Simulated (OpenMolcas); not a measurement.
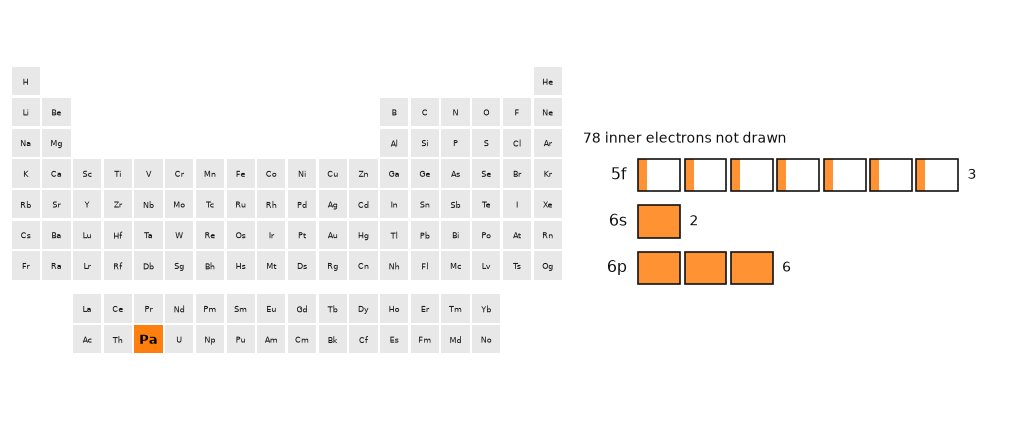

Left, the place of protactinium in the periodic table; right, the outer shells of the leading configuration of the lowest level: a box for each of the 2l + 1 orbitals, shaded by the share of the shell that is filled, with the electron count at the right.

**Multiconfigurational calculation: Pa²⁺ (part 1 of 2)**

System: Pa²⁺.
Method: state-averaged CASSCF, active space 3 electrons in the shell 5f, basis ANO-DK3-FREE, DKH3 scalar Hamiltonian, spin-orbit coupling by RASSI with atomic mean-field integrals (OpenMolcas).

**Results in brief**

- outcome: converged
- lowest level: 5f³ ⁴I°₉/₂
- first excited level: 5f³ ⁴I°₁₁/₂, 3,313 cm⁻¹
- energy of the lowest spin-free term: −27202.90199 hartree
- energy of the lowest spin-orbit level: −27202.92966 hartree
- largest spread among components of a term: 0.0 cm⁻¹
- hardware: 1 thread of Intel Xeon (Granite Rapids), 64 GiB of memory available, shared host
- wall time: 46 s

**Remarks**

Without dynamic correlation the splittings between terms come out too large, often by 20 to 50 %. To bear in mind: listed ground configuration lies outside the active space; only configurations of the active space are included; levels of higher terms that fall inside the range are not drawn; some levels are strong mixtures of terms (leading term under 70 %).

**Input**
```
&GATEWAY
Basis set
Pa.....  / inline
91.0 3
35 12
326.65313e10
310.476820e9
48590502000.00000000
10009456000.00000000
2496617700.00000000
724716860.00000000
241498670.00000000
86685553.00000000
30891912.00000000
10737389.00000000
3721407.30000000
1313745.00000000
479917.37000000
184601.85000000
75356.43500000
32757.50900000
15103.31800000
7258.20670000
3578.98710000
1803.32470000
924.23847000
469.58869000
243.08611000
126.33580000
70.38138500
39.22545800
21.17096100
12.26719900
6.80958440
3.21161520
1.63775470
0.75934918
0.33378608
762.31056e-4
306.33838e-4
1.6e-06 -7e-07 3e-07 2e-07 -1e-07 0 0 0 0 0 0 0
6.6e-06 -2.8e-06 1.3e-06 7e-07 -3e-07 2e-07 0 0 0 0 0 0
1.92e-05 -8e-06 3.9e-06 2e-06 -1e-06 4e-07 -1e-07 0 0 0 0 0
4.78e-05 -1.99e-05 9.7e-06 5e-06 -2.5e-06 1.1e-06 -3e-07 0 0 0 0 0
0.0001055 -4.39e-05 2.14e-05 1.11e-05 -5.4e-06 2.4e-06 -7e-07 0 0 0 0 0
0.0002093 -8.68e-05 4.24e-05 2.19e-05 -1.08e-05 4.7e-06 -1.4e-06 0 0 0 0 0
0.0003813 -0.000158 7.71e-05 3.99e-05 -1.96e-05 8.6e-06 -2.6e-06 0 0 0 0 0
0.0007152 -0.0002961 0.0001444 7.48e-05 -3.67e-05 1.62e-05 -4.9e-06 0 0 0 0 0
0.0014144 -0.0005852 0.0002854 0.0001478 -7.26e-05 3.2e-05 -9.7e-06 0 0 0 0 0
0.0028014 -0.0011594 0.0005655 0.0002928 -0.0001439 6.34e-05 -1.92e-05 0 0 0 0 0
0.0054166 -0.0022451 0.0010954 0.0005672 -0.0002788 0.0001228 -3.72e-05 0 0 0 0 0
0.0101987 -0.0042429 0.0020715 0.0010728 -0.0005272 0.0002322 -7.03e-05 0 0 0 0 0
0.0185122 -0.0077548 0.0037906 0.0019638 -0.0009653 0.0004252 -0.0001288 0 0 0 0 0
0.032183 -0.013641 0.0066816 0.0034629 -0.001702 0.0007496 -0.0002271 0 0 0 0 0
0.0537429 -0.0232043 0.0114023 0.0059159 -0.0029095 0.0012818 -0.0003881 0 0 0 0 0
0.0857192 -0.03808 0.0188081 0.0097662 -0.004801 0.0021143 -0.0006409 0 0 0 0 0
0.131312 -0.0608419 0.0302748 0.0157634 -0.0077642 0.0034228 -0.0010354 0 0 0 0 0
0.1923062 -0.0949899 0.0478466 0.024954 -0.0122711 0.0054021 -0.0016396 0 0 0 0 0
0.2516258 -0.136165 0.0697784 0.0366442 -0.0181172 0.0080001 -0.0024152 0 0 0 0 0
0.2560746 -0.1523655 0.0796515 0.0418404 -0.0205434 0.009025 -0.0027519 0 0 0 0 0
0.1625943 -0.0588686 0.0242014 0.0120843 -0.0060987 0.0027513 -0.0007945 0 0 0 0 0
0.0416969 0.2406796 -0.1941744 -0.1149164 0.0590596 -0.0264024 0.0079247 0 0 0 0 0
0.0003817 0.5249075 -0.5195982 -0.3222817 0.1650611 -0.0731703 0.0223878 0 0 0 0 0
0.0010348 0.3342017 -0.3768564 -0.258171 0.1412447 -0.0644931 0.0191608 0 0 0 0 0
-0.0008434 0.0411376 0.4550166 0.465148 -0.2839268 0.1331441 -0.0396945 0 0 0 0 0
0.0005565 0.0104551 0.7345409 0.9808746 -0.6081754 0.2804001 -0.0875446 0 0 0 0 0
-0.0004052 -0.005819 0.2443485 0.1140327 -0.0786177 0.0474628 -0.0112267 0 0 0 0 0
0.0002789 0.003676 -0.0004472 -0.9488753 1.0503496 -0.5828457 0.1770898 0 0 0 0 0
-0.0001334 -0.0018645 0.007222 -0.5476567 0.7563876 -0.4258701 0.1428795 0 0 0 0 0
5.85e-05 0.0008367 -0.0027964 -0.0425278 -0.9823424 0.8263841 -0.2915767 0 0 0 0 0
-3.04e-05 -0.0004209 0.0012349 0.0029798 -0.6797565 0.8660999 -0.3033378 1 0 0 0 0
1.2e-05 0.0001681 -0.0005 -0.0009826 -0.0294765 -0.7100851 0.3021296 0 1 0 0 0
-3.7e-06 -5.28e-05 0.0001615 0.0003233 -0.0031246 -0.8569087 0.601433 0 0 1 0 0
9e-07 1.27e-05 -3.78e-05 -5.83e-05 0.0007074 -0.0436015 -0.4766402 0 0 0 1 0
-4e-07 -5.1e-06 1.52e-05 2.36e-05 -0.0002963 0.0103735 -0.7509631 0 0 0 0 1
26 10
511555430.00000000
72013448.00000000
14731866.00000000
3618831.60000000
1031651.00000000
328474.11000000
114393.35000000
43203.87600000
17519.47800000
7570.36450000
3458.90580000
1654.00490000
825.22297000
427.01621000
227.43693000
123.70313000
68.18291800
37.99290500
20.96306800
11.38252200
6.15806680
3.18379110
1.62382470
0.74761205
0.34721579
0.14339047
5.8e-06 -3.1e-06 -1.6e-06 -8e-07 3e-07 0 0 0 0 0
1.83e-05 -9.7e-06 -5e-06 -2.4e-06 9e-07 0 0 0 0 0
5.02e-05 -2.65e-05 -1.38e-05 -6.5e-06 2.6e-06 0 0 0 0 0
0.0001274 -6.73e-05 -3.5e-05 -1.66e-05 6.6e-06 0 0 0 0 0
0.0003032 -0.0001605 -8.34e-05 -3.96e-05 1.57e-05 0 0 0 0 0
0.0007114 -0.0003775 -0.0001964 -9.32e-05 3.7e-05 0 0 0 0 0
0.0016585 -0.0008834 -0.0004601 -0.0002182 8.66e-05 0 0 0 0 0
0.0038804 -0.0020775 -0.0010833 -0.0005142 0.0002042 0 0 0 0 0
0.0091902 -0.0049579 -0.0025904 -0.0012293 0.0004882 0 0 0 0 0
0.0217747 -0.0118778 -0.0062225 -0.0029582 0.0011746 0 0 0 0 0
0.0509905 -0.0283039 -0.0148945 -0.0070786 0.002813 0 0 0 0 0
0.1123138 -0.0640557 -0.0339404 -0.0161897 0.0064314 0 0 0 0 0
0.2133094 -0.1263289 -0.0676109 -0.0322492 0.0128308 0 0 0 0 0
0.3149912 -0.1936914 -0.1047991 -0.0503388 0.0200097 0 0 0 0 0
0.3034825 -0.1611618 -0.0817023 -0.03807 0.0151281 0 0 0 0 0
0.1510578 0.1004042 0.0977468 0.0521428 -0.0213897 0 0 0 0 0
0.0268138 0.4580349 0.3935582 0.2138358 -0.0870234 0 0 0 0 0
0.0010561 0.4326492 0.3490388 0.1766511 -0.071737 0 0 0 0 0
-0.0001408 0.1351559 -0.2695275 -0.2145698 0.095655 0 0 0 0 0
-2.74e-05 0.0095502 -0.6666986 -0.5944244 0.2693033 0 0 0 0 0
-2.83e-05 0.0005961 -0.298531 -0.1115673 0.0315667 0 0 0 0 0
2.43e-05 -0.0003107 -0.0282191 0.6883278 -0.4473503 1 0 0 0 0
-5.6e-06 4.55e-05 -0.0003701 0.5053151 -0.3436844 0 1 0 0 0
3.8e-06 -3.36e-05 1.4e-05 0.0648255 0.4106699 0 0 1 0 0
-1.5e-06 1.42e-05 3.16e-05 -0.0005661 0.6622767 0 0 0 1 0
4e-07 -3.6e-06 -8.8e-06 0.0002029 0.1942369 0 0 0 0 1
18 8
38409.56300000
9691.39740000
3420.02900000
1430.64560000
658.02200000
322.26426000
166.57757000
89.90229900
50.46877000
28.93440100
16.20140000
8.94183220
4.76867370
2.44510160
1.19512960
0.52559086
0.20145363
688.88718e-4
8.85e-05 4.92e-05 2.14e-05 -5.9e-06 0 0 0 0
0.0005519 0.000308 0.0001339 -3.67e-05 0 0 0 0
0.0026528 0.0014851 0.0006455 -0.000177 0 0 0 0
0.0109394 0.0061705 0.0026895 -0.0007368 0 0 0 0
0.038632 0.021992 0.0095946 -0.0026322 0 0 0 0
0.1102281 0.0639338 0.0280453 -0.0076904 0 0 0 0
0.2325512 0.1358776 0.0596015 -0.016369 0 0 0 0
0.3378412 0.1905208 0.08315 -0.0227596 0 0 0 0
0.2999046 0.1118133 0.0399837 -0.0106563 0 0 0 0
0.1487848 -0.1520498 -0.0976347 0.028293 0 0 0 0
0.0338297 -0.4287431 -0.2501581 0.0713081 0 0 0 0
0.0012275 -0.4080603 -0.2025746 0.0558282 0 0 0 0
0.0005439 -0.1422641 0.2114477 -0.0780282 0 0 0 0
-0.000221 -0.0111406 0.5470107 -0.1949123 0 0 0 0
8.91e-05 -0.0003948 0.3671496 -0.09015 1 0 0 0
-3.37e-05 0.0002108 0.0669237 0.2906214 0 1 0 0
1.12e-05 -4.04e-05 -0.0005463 0.5653686 0 0 1 0
-3.6e-06 2.09e-05 0.0001481 0.3622849 0 0 0 1
13 6
3250.81910000
798.95277000
304.43716000
138.04992000
67.86096800
35.04505200
18.38798200
9.60487800
4.84143910
2.22558530
0.97233758
0.39388383
0.13942158
-8.61e-05 -2.44e-05 0 0 0 0
-0.0013384 -0.0003812 0 0 0 0
-0.0093181 -0.0026521 0 0 0 0
-0.0407282 -0.0116549 0 0 0 0
-0.1213332 -0.0347537 0 0 0 0
-0.2507246 -0.0709401 0 0 0 0
-0.352278 -0.0912241 0 0 0 0
-0.3262686 -0.0567478 0 0 0 0
-0.1628622 0.1062203 0 0 0 0
-0.0270092 0.3284036 1 0 0 0
0.0004027 0.4185121 0 1 0 0
-0.0003955 0.3311042 0 0 1 0
9.02e-05 0.1518744 0 0 0 1
Pa 0.0 0.0 0.0
End of basis
Finite
Symmetry
XYZ
AngMom=0.0 0.0 0.0
AMFI
&SEWARD
Relativistic=R03O02
&RASSCF
FileOrb=start.orb
Symmetry=2
Spin=4
nActEl=3 0 0
Inactive=21 22
Ras2=0 7
CIRoot=35 35 1
SDav=35
CIMx=300
Iter=120 100
PrWF=0.3
OrbListing=Nothing
MaxOrb=0
Atom
>>> COPY $Project.JobIph JOB001
&RASSCF
FileOrb=start.orb
Symmetry=2
Spin=2
nActEl=3 0 0
Inactive=21 22
Ras2=0 7
CIRoot=112 112 1
SDav=112
CIMx=300
Iter=120 100
PrWF=0.3
OrbListing=Nothing
MaxOrb=0
Atom
>>> COPY $Project.JobIph JOB002
&RASSI
NrOfJobIphs=2 35 112
1 2 3 4 5 6 7 8 9 10 11 12 13 14 15 16 17 18 19 20 21 22 23 24 25 26 27
28 29 30 31 32 33 34 35
1 2 3 4 5 6 7 8 9 10 11 12 13 14 15 16 17 18 19 20 21 22 23 24 25 26 27
28 29 30 31 32 33 34 35 36 37 38 39 40 41 42 43 44 45 46 47 48 49 50 51
52 53 54 55 56 57 58 59 60 61 62 63 64 65 66 67 68 69 70 71 72 73 74 75
76 77 78 79 80 81 82 83 84 85 86 87 88 89 90 91 92 93 94 95 96 97 98 99
100 101 102 103 104 105 106 107 108 109 110 111 112
IphNames
JOB001
JOB002
EJob
SpinOrbit
DIPRint=1.0
SOCoupling=1000.0
Subsets=2
MEES
Property=10
'ANGMOM' 1 'ANGMOM' 2 'ANGMOM' 3 'MLTPL  1' 1 'MLTPL  1' 2 'MLTPL  1' 3
'AMFI' 1 'AMFI' 2 'AMFI' 3 'MLTPL  2' 6
SOProperty=3
'ANGMOM' 1 'ANGMOM' 2 'ANGMOM' 3
```

The file start.orb holds starting orbitals from an earlier step. A driver script formed the levels outside the program, from RASSI's spin-orbit matrix and the active-space energies, averaged over the components of each term or state.

Run as:
```bash
OMP_NUM_THREADS=1 MOLCAS_MEM=2252 MOLCAS_PROJECT=a pymolcas a.inp > a.log  # once for each step of the input, in one work folder
```

**The program's output (extracts)**
```
--- SEWARD ---
Basis set label: PA..............................................................................

      Electronic valence basis set:
      ------------------
      Associated Effective Charge  91.000000 au
      Associated Actual Charge     91.000000 au
      Nuclear Model: Finite nucleus - Gaussian distribution
        Gaussian exponent, Xi/bohr**(-2):  1.29305E+08

      Shell  nPrim  nBasis  Cartesian Spherical Contaminant
         s      35      12        X
         p      26      10        X
         d      18       8                 X
         f      13       6                 X
Relativistic=R03O02
                  Relativistic Douglas-Kroll-Hess integrals:
                    - DKH order of Hamiltonian: 3
                    - DKH order of Properties : 2
--- RASSCF ---
Wave function specifications:
      -----------------------------

      Number of closed shell electrons          86
      Number of electrons in active shells       3
      Max number of holes in RAS1 space          0
      Max nr of electrons in RAS3 space          0
      Number of inactive orbitals               43
      Number of active orbitals                  7
      Number of secondary orbitals              74
      Spin quantum number                      1.5
      State symmetry                             2
Orbital specifications:
      -----------------------

      Symmetry species                           1   2
                                                ag  au
      Frozen orbitals                            0   0
      Inactive orbitals                         21  22
      Active orbitals                            0   7
      RAS1 orbitals                              0   0
      RAS2 orbitals                              0   7
      RAS3 orbitals                              0   0
      Secondary orbitals                        31  43
      Deleted orbitals                           0   0
      Number of basis functions                 52  72
      Number of CSFs                            35
      Number of root(s) required                35
      Iter CI   SX   CI       RASSCF       Energy    max ROT     max BLB   max BLB  Level Ln srch  Step   QN
          iter iter root      energy       change     param      element    value   shift minimum  type update
 Nr of preliminary CI iterations:   1
      Total energies have been shifted. Add               -27000.00 au
        1   1   23    0  -202.72912858    0.00E+00  -4.77E-02    1  27 1  2.28E+01*  0.00   0.00    SX    NO
        2   1   22    0  -202.85388688   -1.25E-01* -5.40E-02   17  34 1  8.54E-02*  0.00   0.00    SX    NO
        3   1   23    0  -202.85319519    6.92E-04* -6.54E-02   21  23 1 -8.10E-02*  0.00   0.00    SX    NO
        4   1   22    0  -202.84524045    7.95E-03* -7.25E-02   16  33 1  9.08E-02*  0.00   0.00    SX    NO
        5   1   23    0  -202.84669527   -1.45E-03* -4.62E-02   21  23 1 -1.02E-01*  0.00   0.50    SX   YES
        6   1   20    0  -202.86169772   -1.50E-02*  1.12E-02   16  33 1  1.60E-02*  0.00   0.79    QN   YES
        7   1   20    0  -202.86296743   -1.27E-03* -3.92E-03   16  33 1  7.65E-03*  0.00   1.33    QN   YES
        8   1   19    0  -202.86307515   -1.08E-04*  1.67E-04   16  72 2 -2.46E-03*  0.00   0.87    QN   YES
        9   1   16    0  -202.86307950   -4.35E-06*  1.53E-04   12  68 2  5.19E-04*  0.00   0.88    QN   YES
       10   1   13    0  -202.86307973   -2.30E-07* -3.29E-05    9  26 1  2.39E-05   0.00   0.93    QN   YES
       11   1    7    0  -202.86307973    3.33E-09  -1.48E-06   22  32 2 -9.39E-06   0.00   0.21    QN   YES
      Convergence after 11 iterations
       12   1    7    0  -202.86307973   -1.92E-09  -1.48E-06   21  31 2 -3.33E-06   0.00   0.21    QN   YES
      Natural orbitals and occupation numbers for root  1
      sym 2:   0.505147   0.511379   0.501659   0.488618   0.494836   0.498327   0.000035
      Natural orbitals and occupation numbers for root  2
      sym 2:   0.511127   0.501651   0.497706   0.502289   0.488866   0.498347   0.000013
      Natural orbitals and occupation numbers for root  3
      sym 2:   0.486822   0.513078   0.513250   0.000265   0.486732   0.000139   0.999715
::    RASSCF root number  1 Total energy: -27202.90199182
::    RASSCF root number  2 Total energy: -27202.90199182
::    RASSCF root number  3 Total energy: -27202.90199182
::    RASSCF root number  4 Total energy: -27202.90199182
::    RASSCF root number  5 Total energy: -27202.90199182
::    RASSCF root number  6 Total energy: -27202.90199182
::    RASSCF root number  7 Total energy: -27202.90199182
::    RASSCF root number  8 Total energy: -27202.90199182
::    RASSCF root number  9 Total energy: -27202.90199182
::    RASSCF root number 10 Total energy: -27202.90199182
::    RASSCF root number 11 Total energy: -27202.90199182
::    RASSCF root number 12 Total energy: -27202.90199182
::    RASSCF root number 13 Total energy: -27202.90199182
::    RASSCF root number 14 Total energy: -27202.86307973
::    RASSCF root number 15 Total energy: -27202.86307973
::    RASSCF root number 16 Total energy: -27202.86307973
::    RASSCF root number 17 Total energy: -27202.86307973
::    RASSCF root number 18 Total energy: -27202.86307973
::    RASSCF root number 19 Total energy: -27202.86307973
::    RASSCF root number 20 Total energy: -27202.86307972
::    RASSCF root number 21 Total energy: -27202.86307972
::    RASSCF root number 22 Total energy: -27202.84084425
::    RASSCF root number 23 Total energy: -27202.84084425
::    RASSCF root number 24 Total energy: -27202.84084425
::    RASSCF root number 25 Total energy: -27202.84084424
::    RASSCF root number 26 Total energy: -27202.84084424
::    RASSCF root number 27 Total energy: -27202.84084424
::    RASSCF root number 28 Total energy: -27202.84084424
::    RASSCF root number 29 Total energy: -27202.84084424
::    RASSCF root number 30 Total energy: -27202.84084424
```

(Continued in part 2.)
